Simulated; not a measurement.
Yb2Tl2Cl: single-point calculation (part 1 of 2)

System: Yb2Tl2Cl (slab, 5 atoms in the cell).
Method: DFT PBE, scalar-relativistic, plane waves, PAW, no spin polarisation.

It belongs to a series of runs on one base structure; here: Cl lifted by +2.00 A from its best place.

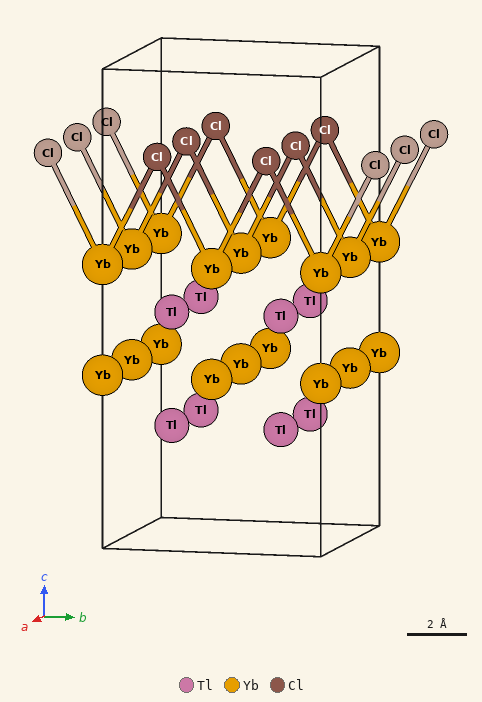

**Figure 1.** The input geometry (ball-and-stick view of the 2 × 2 repeat of the cell, with the vacuum cut short, seen slightly off an axis; neighbours outside the cell are drawn fainter).

**The input**
```yaml
crystal:
  lattice:
    - [3.8535582378, 0.0, 0.0]
    - [0.0, 3.8535582378, 0.0]
    - [0.0, 0.0, 24.7803373567]
  atoms:
    - { symbol: Tl, position: [0.5, 0.5, 0.3430138936] }
    - { symbol: Yb, position: [0.0, 0.0, 0.4207682474] }
    - { symbol: Tl, position: [0.5, 0.5, 0.5007167427] }
    - { symbol: Yb, position: [0.0, 0.0, 0.5747123155] }
    - { symbol: Cl, position: [0.0, 0.5, 0.7270647769] }
basis:
  ecutwfc: 420
kpoints:
  mp_grid: { grid: [8, 8, 1] }
hamiltonian:
  xc: pbe
scf:
  occupations: { method: gaussian, width: 0.1 }
output:
  forces: true
  eigenvalues: true
  write_density: true
  write_potential: true
  elf: true
  volumetric_format: npy
efield:
  axis: 3
  dipole_correction: true
  ramp_width: 0.04
```

Hardware: 2 threads of Arm Neoverse V1, 24 GiB of memory available, shared host.

Launch command:
```bash
dft run input.yaml --threads 2 --pin off --max-ram 4096MiB --backend cpu --events-out ev --progress --plain --runs-dir out
```

**Output**
```
Engine: dft, aarch64-unknown-linux-gnu
Pseudopotentials: kind: paw
Pseudopotential: Tl, paw, valence charge 13, recommended cutoff 420 eV (normal), Tl.paw
Pseudopotential: Yb, paw, valence charge 24, recommended cutoff 420 eV (normal), Yb.paw
Pseudopotential: Cl, paw, valence charge 7, recommended cutoff 420 eV (normal), Cl.paw
Functional definition: PBE
  parameter kappa = 0.804
  parameter beta = 0.06672455060314922
  exchange = pbe_x(kappa = kappa, mu = beta*pi^2/3)
  correlation = pbe_c(beta = beta)
Crystal: 5 atoms, lattice volume = 367.986 Å³
Basis set: ecut = 420 eV, 7251 PW (Γ), exchange–correlation on 54×54×360 points (8 copies of the dense FFT grid, shifted against one another)
Bands: 49, of which v1, the nominal top of the filled ones, is band 41 counted from 1 (40 counted from 0)
Symmetry: 4 space group operations
Space group: Pmm2 (ITA 25), of the structure as read, at distance tolerance 7.2e-5 Å
k-points: 25 of 64
Non-local potential: Tl, projectors of the file, l = 0: 2, l = 1: 2, l = 2: 2, l = 3: 1
Non-local potential: Yb, projectors of the file, l = 0: 3, l = 1: 2, l = 2: 2, l = 3: 3
Non-local potential: Cl, projectors of the file, l = 0: 2, l = 1: 2, l = 2: 2
PAW form: soft (Blöchl's): semilocal exchange-correlation on the pseudo side does not see the compensation charge
PAW one-centre angular grid: Tl, 590 points (default); XC on 64 Gauss nodes
PAW one-centre angular grid: Yb, 590 points (default); XC on 64 Gauss nodes
PAW one-centre angular grid: Cl, 110 points (default); XC on 64 Gauss nodes
Initial density: superposition of atomic densities (neutral atoms: chi_scale 0, normalization atom), corrected by the library's trained network
Initial wavefunctions: pseudopotential atomic-orbital guess
Functional: x = pbe(κ = 0.804, μ = 0.2195149727645171), c = pbe(β = 0.06672455060314922)
SCF iter   1: F=—  HF=-51559.682362 eV  |F-HF|=—  |Δ(HF+E_count)|=         —  Δρ=4.35e-2  dr2=1.03e2  ethr=1.77e-3  p=-0.468 e·Å  D=-2.30e-1 V/Å  ΔV_dip=5.71 eV  dr2_dipole=5.04e1  V_vac-E_F(+/−)=8.96/3.25 eV  ⟨swp⟩=8.7  Hψ=5708  notcnv=0
efield: sawtooth ramp at fractional position 0.0150 (placed from the atoms, in the widest stretch of the axis that holds none; the zero of the levels goes with the place), width 0.0400; the density the first Hamiltonian is built on has a dipole p = -0.468 e·Å; the dipole correction subtracts the counter field D = -2.30e-1 V/Å, which shifts the + side's vacuum level by +5.71 eV against the − side's; the planar-averaged density in the ramp window peaks in size at 3.4e-5 e/Å³
preconditioner: auto → LDOS  [metal: Δε(μ)=0.010 eV  Ē_g=6.861 eV  σ=0.100 eV  W_gap=0.06  n_scr=60 (ndim 8)  ℏωp=15.6 eV  f_vac=0.528  D(μ)=6.84/eV (n_scr^D=42)  β→1.0]
SCF iter   2: F=—  HF=-51570.702025 eV  |F-HF|=—  |Δ(HF+E_count)|=    1.10e1  Δρ=5.05e-1  dr2=1.26e3  ethr=1.77e-3  p=-0.368 e·Å  D=-1.81e-1 V/Å  ΔV_dip=4.48 eV  dr2_dipole=8.00e1  V_vac-E_F(+/−)=5.84/1.36 eV  ⟨swp⟩=6.3  Hψ=3578  notcnv=0  defer=59  recentre
SCF iter   3: F=—  HF=-51558.453271 eV  |F-HF|=—  |Δ(HF+E_count)|=    1.22e1  Δρ=2.34e-2  dr2=2.25e1  ethr=1.77e-3  p=-0.409 e·Å  D=-2.01e-1 V/Å  ΔV_dip=4.98 eV  dr2_dipole=9.64e0  V_vac-E_F(+/−)=8.70/3.72 eV  ⟨swp⟩=4.2  Hψ=3563  notcnv=0
SCF iter   4: F=—  HF=-51558.330580 eV  |F-HF|=—  |Δ(HF+E_count)|=   1.23e-1  Δρ=6.40e-2  dr2=2.18e1  ethr=1.77e-3  p=-0.364 e·Å  D=-1.79e-1 V/Å  ΔV_dip=4.44 eV  dr2_dipole=8.46e-3  V_vac-E_F(+/−)=8.21/3.77 eV  ⟨swp⟩=3.1  Hψ=1881  notcnv=0  defer=47
SCF iter   5: F=—  HF=-51558.054290 eV  |F-HF|=—  |Δ(HF+E_count)|=   2.76e-1  Δρ=7.78e-3  dr2=1.27e0  ethr=1.77e-3  p=-0.361 e·Å  D=-1.77e-1 V/Å  ΔV_dip=4.40 eV  dr2_dipole=6.43e-1  V_vac-E_F(+/−)=8.51/4.11 eV  ⟨swp⟩=2.4  Hψ=1696  notcnv=0  defer=41
SCF iter   6: F=—  HF=-51558.021967 eV  |F-HF|=—  |Δ(HF+E_count)|=   3.23e-2  Δρ=6.40e-3  dr2=3.97e-1  ethr=1.57e-3  p=-0.370 e·Å  D=-1.82e-1 V/Å  ΔV_dip=4.51 eV  dr2_dipole=5.41e-2  V_vac-E_F(+/−)=8.51/3.99 eV  ⟨swp⟩=1.2  Hψ=1233  notcnv=0  defer=42
SCF iter   7: F=—  HF=-51558.009339 eV  |F-HF|=—  |Δ(HF+E_count)|=   1.26e-2  Δρ=6.03e-3  dr2=2.15e-1  ethr=4.91e-4  p=-0.375 e·Å  D=-1.84e-1 V/Å  ΔV_dip=4.57 eV  dr2_dipole=1.28e-4  V_vac-E_F(+/−)=8.50/3.93 eV  ⟨swp⟩=1.4  Hψ=1193  notcnv=0  defer=45
SCF iter   8: F=—  HF=-51557.998289 eV  |F-HF|=—  |Δ(HF+E_count)|=   1.10e-2  Δρ=4.09e-3  dr2=7.43e-2  ethr=2.65e-4  p=-0.374 e·Å  D=-1.84e-1 V/Å  ΔV_dip=4.56 eV  dr2_dipole=2.77e-3  V_vac-E_F(+/−)=8.48/3.92 eV  ⟨swp⟩=1.2  Hψ=1185  notcnv=0  defer=45
SCF iter   9: F=—  HF=-51557.994678 eV  |F-HF|=—  |Δ(HF+E_count)|=   3.61e-3  Δρ=2.68e-3  dr2=4.85e-2  ethr=9.17e-5  p=-0.374 e·Å  D=-1.84e-1 V/Å  ΔV_dip=4.56 eV  dr2_dipole=3.15e-3  V_vac-E_F(+/−)=8.45/3.89 eV  ⟨swp⟩=1.4  Hψ=1433  notcnv=0  defer=47
SCF iter  10: F=—  HF=-51557.994171 eV  |F-HF|=—  |Δ(HF+E_count)|=   5.08e-4  Δρ=2.93e-3  dr2=1.05e-1  ethr=5.99e-5  p=-0.374 e·Å  D=-1.84e-1 V/Å  ΔV_dip=4.56 eV  dr2_dipole=4.32e-2  V_vac-E_F(+/−)=8.41/3.84 eV  ⟨swp⟩=1.2  Hψ=1192  notcnv=0  defer=47  recentre
SCF iter  11: F=—  HF=-51557.992337 eV  |F-HF|=—  |Δ(HF+E_count)|=   1.83e-3  Δρ=1.01e-3  dr2=1.29e-2  ethr=5.99e-5  p=-0.372 e·Å  D=-1.83e-1 V/Å  ΔV_dip=4.54 eV  dr2_dipole=6.00e-3  V_vac-E_F(+/−)=8.38/3.85 eV  ⟨swp⟩=1.0  Hψ=1174  notcnv=0  defer=47
SCF iter  12: F=—  HF=-51557.992255 eV  |F-HF|=—  |Δ(HF+E_count)|=   8.20e-5  Δρ=1.67e-3  dr2=1.64e-2  ethr=1.59e-5  p=-0.372 e·Å  D=-1.83e-1 V/Å  ΔV_dip=4.53 eV  dr2_dipole=2.10e-4  V_vac-E_F(+/−)=8.39/3.86 eV  ⟨swp⟩=1.8  Hψ=1599  notcnv=0  defer=47
SCF iter  13: F=—  HF=-51557.991805 eV  |F-HF|=—  |Δ(HF+E_count)|=   4.50e-4  Δρ=5.64e-4  dr2=2.09e-3  ethr=1.59e-5  p=-0.372 e·Å  D=-1.83e-1 V/Å  ΔV_dip=4.53 eV  dr2_dipole=2.14e-5  V_vac-E_F(+/−)=8.40/3.87 eV  ⟨swp⟩=1.0  Hψ=1175  notcnv=0  defer=47
SCF iter  14: F=—  HF=-51557.991753 eV  |F-HF|=—  |Δ(HF+E_count)|=   5.18e-5  Δρ=3.82e-4  dr2=1.02e-3  ethr=2.58e-6  p=-0.372 e·Å  D=-1.83e-1 V/Å  ΔV_dip=4.53 eV  dr2_dipole=4.56e-5  V_vac-E_F(+/−)=8.40/3.86 eV  ⟨swp⟩=1.3  Hψ=1274  notcnv=0  defer=47
SCF iter  15: F=—  HF=-51557.991749 eV  |F-HF|=—  |Δ(HF+E_count)|=   4.04e-6  Δρ=2.80e-4  dr2=8.43e-4  ethr=1.26e-6  p=-0.372 e·Å  D=-1.83e-1 V/Å  ΔV_dip=4.54 eV  dr2_dipole=9.68e-5  V_vac-E_F(+/−)=8.40/3.86 eV  ⟨swp⟩=1.2  Hψ=1203  notcnv=0  defer=47
SCF iter  16: F=—  HF=-51557.991734 eV  |F-HF|=—  |Δ(HF+E_count)|=   1.47e-5  Δρ=1.32e-4  dr2=1.47e-4  ethr=1.04e-6  p=-0.372 e·Å  D=-1.83e-1 V/Å  ΔV_dip=4.53 eV  dr2_dipole=1.39e-5  V_vac-E_F(+/−)=8.40/3.86 eV  ⟨swp⟩=1.1  Hψ=1177  notcnv=0  defer=47
SCF iter  17: F=—  HF=-51557.991739 eV  |F-HF|=—  |Δ(HF+E_count)|=   4.87e-6  Δρ=7.10e-5  dr2=3.34e-5  ethr=1.81e-7  p=-0.372 e·Å  D=-1.83e-1 V/Å  ΔV_dip=4.53 eV  dr2_dipole=1.48e-6  V_vac-E_F(+/−)=8.40/3.86 eV  ⟨swp⟩=1.3  Hψ=1297  notcnv=0  defer=47
SCF iter  18: F=—  HF=-51557.991442 eV  |F-HF|=—  |Δ(HF+E_count)|=   2.97e-4  Δρ=2.08e-5  dr2=2.75e-6  ethr=4.12e-8  p=-0.372 e·Å  D=-1.83e-1 V/Å  ΔV_dip=4.53 eV  dr2_dipole=3.01e-7  V_vac-E_F(+/−)=8.40/3.86 eV  ⟨swp⟩=1.5  Hψ=1212  notcnv=0  defer=47
SCF iter  19: F=—  HF=-51557.991442 eV  |F-HF|=—  |Δ(HF+E_count)|=   1.72e-8  Δρ=1.39e-5  dr2=1.18e-6  ethr=3.40e-9  p=-0.372 e·Å  D=-1.83e-1 V/Å  ΔV_dip=4.53 eV  dr2_dipole=4.28e-11  V_vac-E_F(+/−)=8.40/3.86 eV  ⟨swp⟩=1.5  Hψ=1316  notcnv=0  defer=47
SCF iter  20: F=—  HF=-51557.991442 eV  |F-HF|=—  |Δ(HF+E_count)|=   9.63e-9  Δρ=4.40e-6  dr2=1.58e-7  ethr=1.45e-9  p=-0.372 e·Å  D=-1.83e-1 V/Å  ΔV_dip=4.53 eV  dr2_dipole=1.10e-8  V_vac-E_F(+/−)=8.40/3.86 eV  ⟨swp⟩=1.1  Hψ=1210  notcnv=0  defer=47
SCF iter  21: F=—  HF=-51557.991442 eV  |F-HF|=—  |Δ(HF+E_count)|=   1.53e-8  Δρ=5.15e-6  dr2=1.19e-7  ethr=1.23e-10  p=-0.372 e·Å  D=-1.83e-1 V/Å  ΔV_dip=4.53 eV  dr2_dipole=5.09e-9  V_vac-E_F(+/−)=8.39/3.86 eV  ⟨swp⟩=19.1  Hψ=10746  notcnv=0
SCF iter  22: F=-51557.991442 eV  HF=-51557.991442 eV  |F-HF|=2.36e-8  |Δ(HF+E_count)|=   4.18e-9  Δρ=1.75e-6  dr2=2.09e-8  ethr=1.23e-10  p=-0.372 e·Å  D=-1.83e-1 V/Å  ΔV_dip=4.53 eV  dr2_dipole=5.47e-9  V_vac-E_F(+/−)=8.39/3.86 eV  ⟨swp⟩=9.4  Hψ=9062  notcnv=0
SCF 1 converged in 22 iterations: F = -51557.991442 eV  dr2 = 2.09e-8
  greatest PAW one-centre occupation: 0.997 electrons in one spin orbital (limit 2), on the Yb atom at site 1 (counted from 0), in its partial waves of l = 0
```

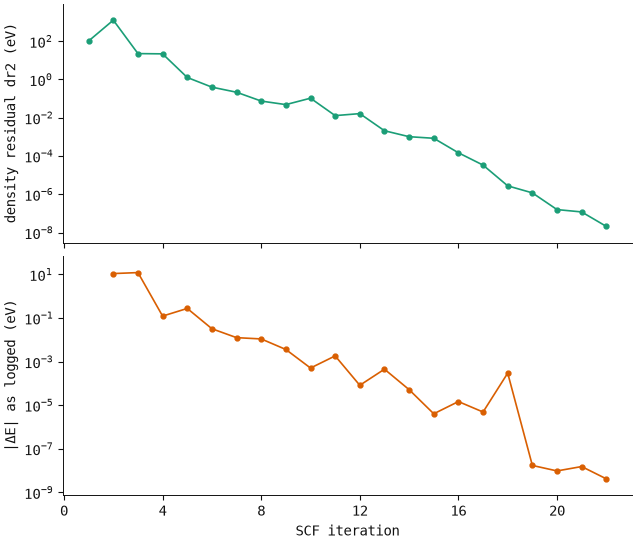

**Figure 2.** Convergence of the self-consistent field: density residual dr2 and size of the energy change against the SCF iteration. The residual falls unevenly and jumps up by a factor of two or more 2 times on the way down.

```
WARN: The output density's exchange-correlation potential varies sharply where the density is thin. Do not read a vacuum level from v_tot or v_xc, or from such a field of the output density. On a cell that repeats whose density bears no net charge and no dipole along the vacuum's axis use v_es (v_loc + v_h of the components); under efield.dipole_correction with no amplitude use v_es + v_field, which holds any external_charges[].barrier, or the levels of the report's work_function block, which leave it out; under a non-zero efield.amplitude the vacuum is tilted and has no level; on a cell that repeats and bears such a dipole with no correction it is tilted too, and efield.dipole_correction with no amplitude gives each side of its ramp a level where efield: is served; in a cell that repeats whose density bears a net charge (total_charge, or a fill off its count) it is curved and has none; of a slab under crystal.periodic whose density bears no net charge use v_es, which has a level on each side, short of where the two are joined; of another it falls or rises all the way out and has none; of a slab beside external_charges read slab_vacuum_level instead, which it has where they leave it neutral. The grid or the basis barely resolves most such structure, and the values can differ between equally converged runs; as a rule a tighter scf.convergence.dr2_threshold does not remove it. Where the density itself ripples (under the LDA too) a higher basis.ecutwfc lessens it. The files hold the spikes' plane waves up to the density's cutoff. Files: v_tot_of_output_density and the like, and their columns of v_z.tsv (output.write_potential); v_xc_of_output_density and the like, and their columns of v_comp_z.tsv (output.write_potential_components). Measured: with its Gaussian average of σ = 0.25 Å subtracted twice, the exchange-correlation potential is over 0.1 eV at 16 of the grid points where the equally averaged density (valence and model cores) is under 1e-3 e/Å³, and 0.296 eV at the most among them, at an averaged density of 8.1e-4 e/Å³. The input density's (outcome.potential() and, of a run that writes arrays, v_tot and v_xc) is over 0.1 eV, so measured, at 16 points of its own thin density, 0.296 eV at the most. See output.write_potential in the manual, Limitations
SCF converged after 22 iterations
Free energy (F): -51557.991442 eV
Harris-Foulkes:  -51557.991442 eV  (|F-HF|=2.36e-8)
Internal energy: -51557.952732 eV  (E = F + TS)
```

The PBE single point behind this (5 atoms in its input) took 57 s of wall time on 2 threads of Arm Neoverse V1. The machine was shared with other jobs. The program was a development build.
